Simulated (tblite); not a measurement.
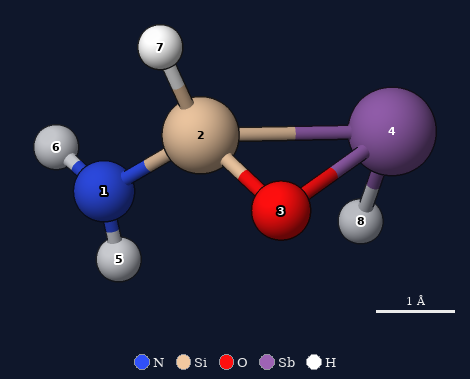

Figure 1. The structure (ball-and-stick view, seen at a tilt; atoms are numbered from 1 in the order of the input). Sticks mark near contacts. Bond lengths as drawn: H–N 1.01 Å, H–Sb 1.74 Å, H–Si 1.45 Å, N–Si 1.71 Å, O–Sb 2.24 Å, O–Si 1.57 Å and Sb–Si 2.58 Å.

## SiSbNH4O: energy and gradient calculation

The run: energy and gradient calculation of SiSbNH4O. Method and program: GFN2-xTB, U-SCC (tblite 0.8.0).

The geometry comes from this level: GFN2-xTB.

Input file (script.py)
```python
import json
import numpy as np
from tblite.interface import Calculator
from tblite.interface import symbols_to_numbers

symbols = list(map(str, np.loadtxt("geom.xyz", skiprows=2, usecols=0, dtype=str, ndmin=1)))
numbers = np.array(symbols_to_numbers(symbols))
positions = np.loadtxt("geom.xyz", skiprows=2, usecols=(1, 2, 3), ndmin=2) / 0.529177210903

calculator = Calculator("GFN2-xTB", numbers, positions, charge=0, uhf=0)
calculator.set("verbosity", 0)
calculator.set("accuracy", 0.1)
calculator.add("spin-polarization", 1.0)
res = calculator.singlepoint()

print(f"total energy: {res.get('energy') * 627.5095:.8f} kcal/mol")
eps = np.atleast_2d(res.get("orbital-energies")) * 27.211386
occ = np.atleast_2d(res.get("orbital-occupations"))
filled = occ.sum(axis=0) if eps.shape[0] == 1 else occ[0]
homo = np.nonzero(filled > 0.5)[0].max()
print(f"HOMO {eps[0, homo]:.4f} eV")
if homo + 1 < eps.shape[1]:
    print(f"LUMO {eps[0, homo + 1]:.4f} eV, gap {eps[0, homo + 1] - eps[0, homo]:.4f} eV")
mu = res.get("dipole") * 2.541746
print(f"|mu|: {np.linalg.norm(mu):.4f} D, components " + " ".join(f"{c:.4f}" for c in mu))
q = res.get("charges")
g = res.get("gradient")
print("atom     charge      dE/dx        dE/dy        dE/dz   (Eh/bohr)")
for i, s in enumerate(symbols):
    print(f"{s:<2}{i + 1:<3} {q[i]:9.4f} {g[i, 0]:12.7f} {g[i, 1]:12.7f} {g[i, 2]:12.7f}")
print(f"gradient norm {np.linalg.norm(g):.6f} Eh/bohr")
out = {k: np.asarray(res.get(k)).tolist() for k in ("energy", "gradient", "charges", "dipole", "orbital-energies", "orbital-occupations")}
out.update(symbols=symbols, positions=(positions * 0.529177210903).tolist())
json.dump(out, open("results.json", "w"))
```

File geom.xyz
```
8

N     -0.553020     1.271980    -0.308100
Si     0.739010     0.206110     0.045320
O      0.705670    -0.500360     1.447530
Sb     0.480640    -2.350760     0.207970
H     -1.447890     1.095330     0.118290
H     -0.657690     1.654580    -1.232140
H      1.975430     0.732440    -0.489090
H     -1.242150    -2.109320     0.210220
```

Launch command:
```bash
python script.py
```

What the program printed
```
total energy: -8165.88938571 kcal/mol
HOMO -8.6889 eV
LUMO -6.6498 eV, gap 2.0392 eV
|mu|: 3.8490 D, components -0.0765 0.5202 -3.8129
atom     charge      dE/dx        dE/dy        dE/dz   (Eh/bohr)
N 1     -0.3925   -0.0000789    0.0000392    0.0002834
Si2      0.5083    0.0002478    0.0000739   -0.0002569
O 3     -0.5019    0.0000002   -0.0000523    0.0002399
Sb4      0.2614    0.0000125   -0.0000613    0.0000305
H 5      0.1663   -0.0000633    0.0000117   -0.0000113
H 6      0.1529   -0.0000212    0.0000312   -0.0002173
H 7     -0.0800   -0.0000548   -0.0000359   -0.0000021
H 8     -0.1145   -0.0000423   -0.0000065   -0.0000662
gradient norm 0.000591 Eh/bohr
```

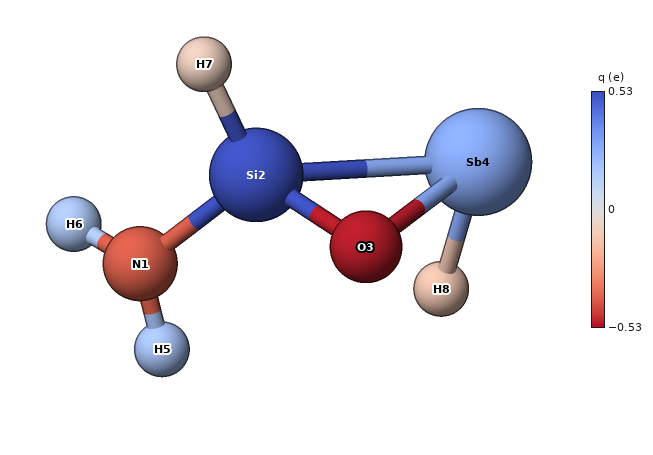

Figure 2. Mulliken charges, as the colour of each atom (ball-and-stick view, seen at a tilt; atoms are numbered from 1 in the order of the input). By element: N −0.39, Si +0.51, O −0.50, Sb +0.26 and H −0.11 to +0.17 e.

Key numbers

```tsv
quantity	value
outcome	converged
total energy	−13.013173 hartree
basis functions	30
largest force	0.019 eV/Å
HOMO	−8.69 eV
LUMO	−6.65 eV
dipole moment	3.85 D
hardware	1 thread of Intel Xeon @ 2.70GHz, 189 GiB of memory available, shared host
peak memory	0.066 GiB
```

Time and hardware: the tblite run behind this (8 atoms in its input) took 0.29 s on one thread of Intel Xeon at 2.7 GHz. The machine was shared with other jobs.
